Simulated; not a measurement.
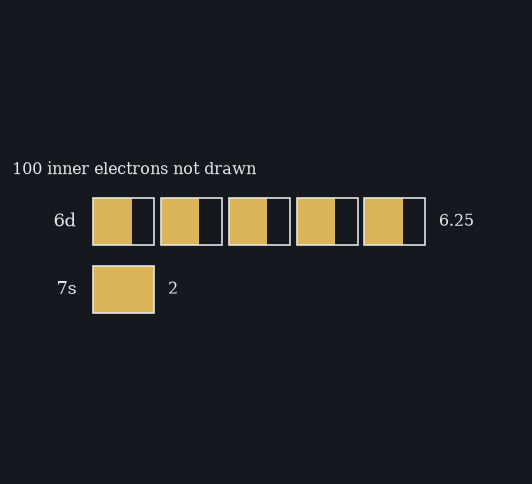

**Figure 1.** The outer shells as the input fills them: a box for each of the 2l + 1 orbitals, shaded by the share of the shell that is filled, with the electron count at the right.

# Mt (charge +0.75): atomic calculation

System: Mt with charge +0.75 in the configuration [Rn] 5f14 6d6.25 7s2 (6d3/2: 4, 6d5/2: 2.25).
Method: Dirac Kohn-Sham, PBEsol, spin-unpolarised, spherical densities, finite nucleus (the in-house radial solver).

**The input**
```
Z 109
configuration [Rn] 5f14 6d4 6d2.25 7s2
relativity Dirac
functional pbe_sol,pbe_sol
spin unpolarised
j_filling energy
nucleus finite rms 6.0196 fm
c 137.035999084
```

Energies in input and log are in hartree, lengths in bohr (the nuclear radius in fm).

Hardware: 1 CPU thread, shared host.

**Log**
```
1s1/2   1   2.0000       -6531.62334414
2s1/2   1   2.0000       -1309.48713398
2p1/2   1   2.0000       -1274.55052830
2p3/2   1   4.0000        -933.11094845
3s1/2   1   2.0000        -348.05212543
3p1/2   1   2.0000        -331.01770680
3p3/2   1   4.0000        -249.00308270
3d3/2   1   4.0000        -222.16085618
3d5/2   1   6.0000        -207.65533406
4s1/2   1   2.0000         -97.77887485
4p1/2   1   2.0000         -89.51284442
4p3/2   1   4.0000         -66.41140959
4d3/2   1   4.0000         -53.47519828
4d5/2   1   6.0000         -49.63461342
4f5/2   1   6.0000         -32.62120664
4f7/2   1   8.0000         -31.50457376
5s1/2   1   2.0000         -24.65120036
5p1/2   1   2.0000         -21.01741703
5p3/2   1   4.0000         -14.55187803
5d3/2   1   4.0000          -9.24553601
5d5/2   1   6.0000          -8.31638127
5f5/2   1   6.0000          -2.16400694
5f7/2   1   8.0000          -1.98334100
6s1/2   1   2.0000          -4.33843751
6p1/2   1   2.0000          -3.09482823
6p3/2   1   4.0000          -1.86270323
6d3/2   1   4.0000          -0.51313475
6d5/2   1   2.2500          -0.42699716
7s1/2   1   2.0000          -0.51795077
Etot -43940.18846794601
Ekin 60868.877546520365
Encl -119958.38040855326
Eh 15804.075505479355
Exc -654.7611113924694
err 1.5961438771545795e-08
it 15
```

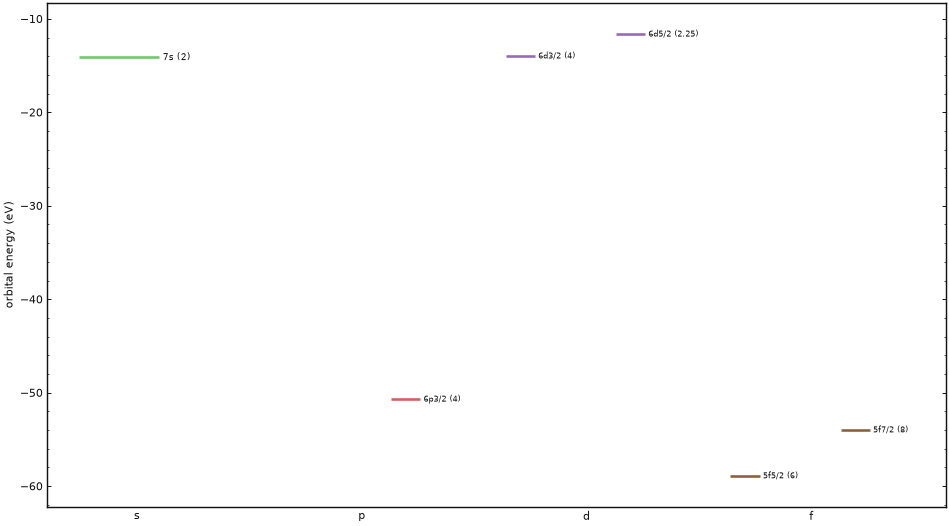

**Figure 2.** The outer levels are drawn (occupations in brackets, the lower j at the left of each column). The highest occupied level is 6d5/2 at −11.6 eV. From the top down the occupied levels run 6d5/2 (−11.6 eV), 6d3/2 (−14.0 eV), 7s (−14.1 eV), 6p3/2 (−50.7 eV), 5f7/2 (−54.0 eV), 5f5/2 (−58.9 eV). Spin-orbit splittings: 6d 2.34 eV, 5f 4.92 eV.

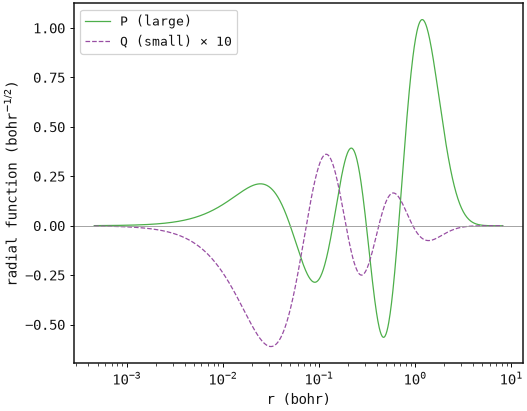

**Figure 3.** The large and small radial components of one occupied spinor. It is 6p3/2. The spinor has κ = −2: the large component has l = 1 and 4 radial nodes (r = 0.0503, 0.140, 0.312 and 0.675 bohr), the small one has l = 2. The small component carries 0.038 % of the norm; ⟨r⟩ = 1.33 bohr and the eigenvalue is −50.7 eV. The nodes of P give n − l − 1 and its extent picks the shell; Q has as many nodes as P for κ < 0 and one more for κ > 0.

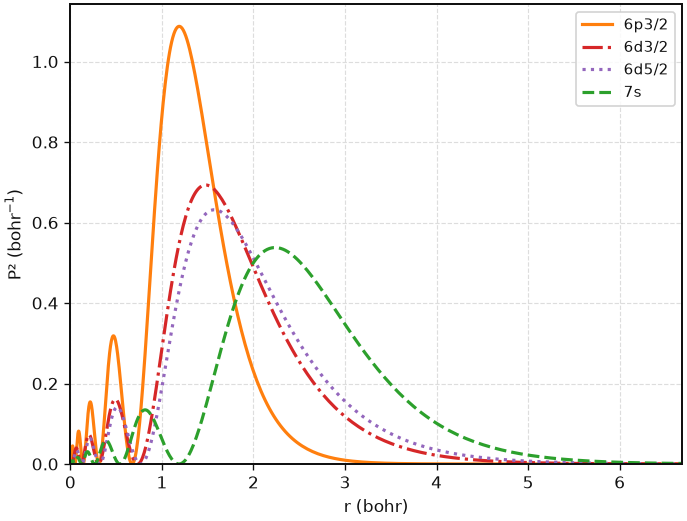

**Figure 4.** The radial probability densities P² (large components) of 6p3/2, 7s, 6d5/2 and 6d3/2. 6p3/2: outer maximum at 1.19 bohr, ⟨r⟩ = 1.33 bohr, 4 nodes, eigenvalue −50.7 eV; 6d3/2: outer maximum at 1.48 bohr, ⟨r⟩ = 1.83 bohr, 3 nodes, eigenvalue −14.0 eV; 6d5/2: outer maximum at 1.57 bohr, ⟨r⟩ = 1.98 bohr, 3 nodes, eigenvalue −11.6 eV; 7s: outer maximum at 2.24 bohr, ⟨r⟩ = 2.57 bohr, 6 nodes, eigenvalue −14.1 eV. The innermost lobes are too small to be seen at this scale.

**Key numbers**

| quantity | value |
| --- | --- |
| outcome | converged |
| total energy | −43940.1885 hartree |
| kinetic energy | 60868.8775 hartree |
| electron–nucleus energy | −119958.3804 hartree |
| Hartree energy | 15804.0755 hartree |
| exchange–correlation energy | −654.761111 hartree |
| radius at density 0.001 e/bohr³ | 4.30 bohr |
| SCF iterations | 15 |

Time and hardware: the run behind this took 0.27 s (wall time) on one thread (processor not recorded).
